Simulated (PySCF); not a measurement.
# C3H11NOSi4: what the fields show

```yaml
atoms:
  - { symbol: C, position_ang: [4.2198, -0.5666, -0.9325] }
  - { symbol: C, position_ang: [3.3225, 0.1764, -0.6536] }
  - { symbol: C, position_ang: [2.2234, 1.0322, -0.2984] }
  - { symbol: Si, position_ang: [0.8272, 0.0689, 0.6210] }
  - { symbol: Si, position_ang: [-0.2184, -1.5788, -0.7189] }
  - { symbol: Si, position_ang: [-2.2716, -0.4453, -0.4590] }
  - { symbol: N, position_ang: [-3.1869, -1.3388, 0.7138] }
  - { symbol: Si, position_ang: [-1.1967, 1.2821, 0.7134] }
  - { symbol: O, position_ang: [-0.8865, 2.5692, -0.2667] }
  - { symbol: H, position_ang: [5.0178, -1.1980, -1.1856] }
  - { symbol: H, position_ang: [2.5932, 1.8524, 0.3207] }
  - { symbol: H, position_ang: [1.8039, 1.4739, -1.2045] }
  - { symbol: H, position_ang: [1.4576, -0.3497, 1.8924] }
  - { symbol: H, position_ang: [-0.1501, -2.9800, -0.2719] }
  - { symbol: H, position_ang: [0.2769, -1.6704, -2.1033] }
  - { symbol: H, position_ang: [-3.0925, -0.1550, -1.6667] }
  - { symbol: H, position_ang: [-3.4148, -2.2989, 0.5133] }
  - { symbol: H, position_ang: [-3.9813, -0.9026, 1.1537] }
  - { symbol: H, position_ang: [-1.7888, 1.8472, 1.9431] }
  - { symbol: H, position_ang: [-1.5599, 3.1926, -0.5230] }
```

Geometry: GFN2-xTB.

Theory: PBE0/pcSseg-1, SCF density, gas phase, non-relativistic (PySCF 2.14.0).

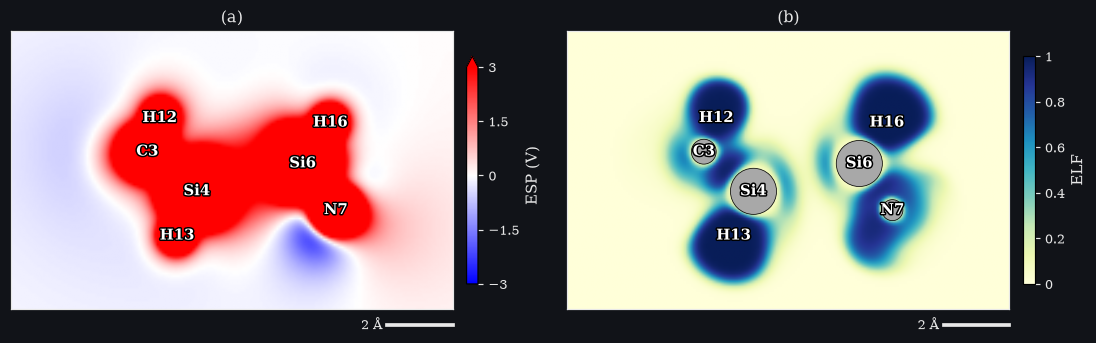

Figure 1. (a) molecular electrostatic potential; (b) ELF on the plane of atoms N7, Si6 and H16. Grey discs cover the atomic cores in the ELF map.

**Interpret the plot.**

The plane passes through C, Si, N and H nuclei. Si–N (1.74 Å): the ELF peaks at about 0.90 between the atoms; a shared but strongly polarised pair. C–Si (1.93 Å): the ELF peaks at about 0.95 between the atoms; localised, covalent bonding. The ELF also peaks beside N7, away from the bonds: lone-pair regions. In this plane, outside the dense part of the molecule, the potential is most negative (−2.0 V) near N7.

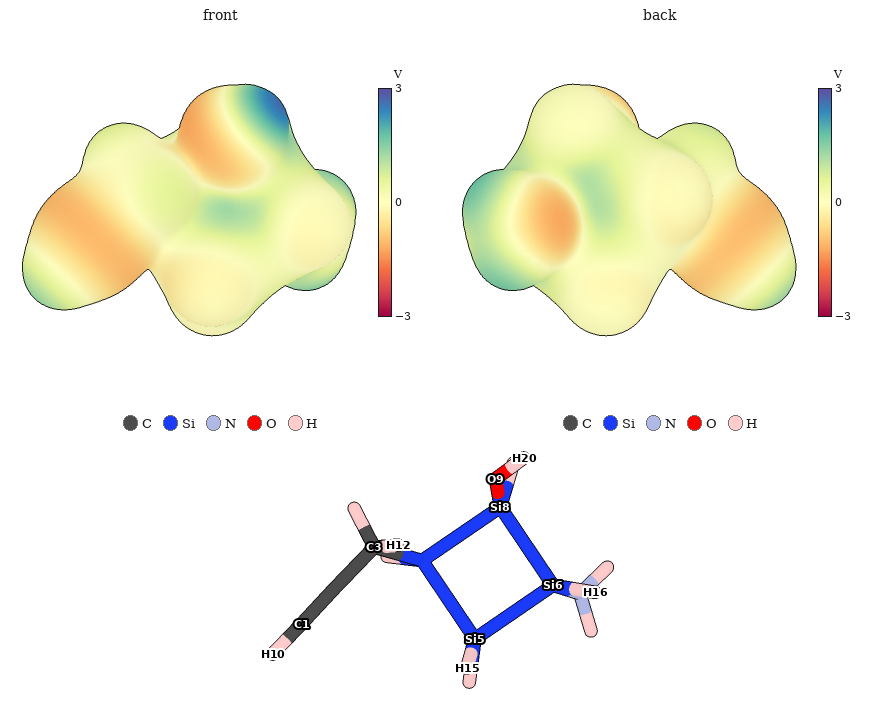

Figure 2. The electrostatic potential painted on the density surface at 0.002 e/bohr³, seen from the front and from behind; red is negative and blue positive. The bare structure is drawn below in the same view.

**Which sites attract a positive test charge, and which a negative one?**

A positive charge is drawn to the negative regions and a negative charge to the positive ones. The most negative region (about −1.2 V) lies over N7 and O9, the most positive (about +2.4 V) over H20.

Time and hardware: a run of the PBE0/pcSseg-1 NMR shielding calculation behind this (20 atoms in its input) took 1.9 min of wall time on one thread of Arm Neoverse N1, with a peak memory of 1.1 GiB. The host was shared, so the time is rough.
